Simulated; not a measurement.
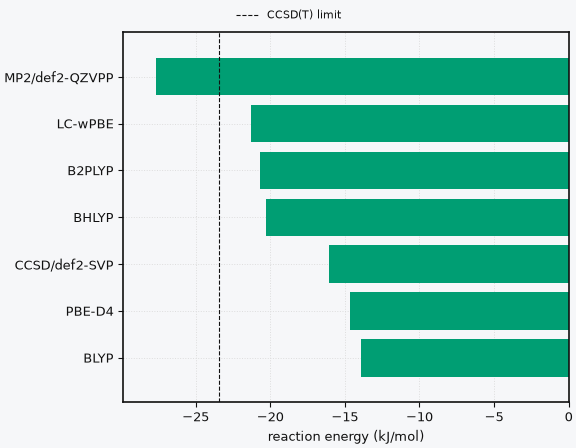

Electronic reaction energy of B₂SiH₄S (B[SiH]1BS1) + AsNH₄ (N[AsH2]) → BAsNH₅ (B[AsH]N) + BSiH₃S (B1[SiH2]S1) (SMILES in brackets) at several levels (functionals in def2-TZVPP unless a basis is named), isolated molecules at PBE0-D4 triple-zeta geometries, minima by their frequencies, no zero-point or thermal terms. The line is frozen-core CCSD(T) at the basis limit (MP2 extrapolated from triple and quadruple zeta, plus CCSD(T) less MP2 in a smaller set). B2PLYP holds a correlation term that converges slowly with the basis, so part of the distance to the limit is basis error. No dispersion term is added to LC-wPBE, B2PLYP, BHLYP and BLYP. The distance of MP2/def2-QZVPP and CCSD/def2-SVP to the limit includes basis error.

**Which level comes closest to the line (CCSD(T) limit), and which misses most?**

Closest LC-wPBE (−21.3 kJ/mol), against −23.4 kJ/mol; farthest BLYP (−13.9 kJ/mol).

**Give the values.**

| level | kJ/mol | less CCSD(T) limit |
| --- | --- | --- |
| MP2/def2-QZVPP | −27.6 | −4.2 |
| LC-wPBE | −21.3 | 2.1 |
| B2PLYP | −20.7 | 2.7 |
| BHLYP | −20.3 | 3.1 |
| CCSD/def2-SVP | −16.0 | 7.4 |
| PBE-D4 | −14.6 | 8.8 |
| BLYP | −13.9 | 9.5 |
| CCSD(T) limit | −23.4 | 0.0 |

Note: no scalar relativity up to krypton; outer-core shells are correlated without core-valence functions, which makes the correlated values less sure.
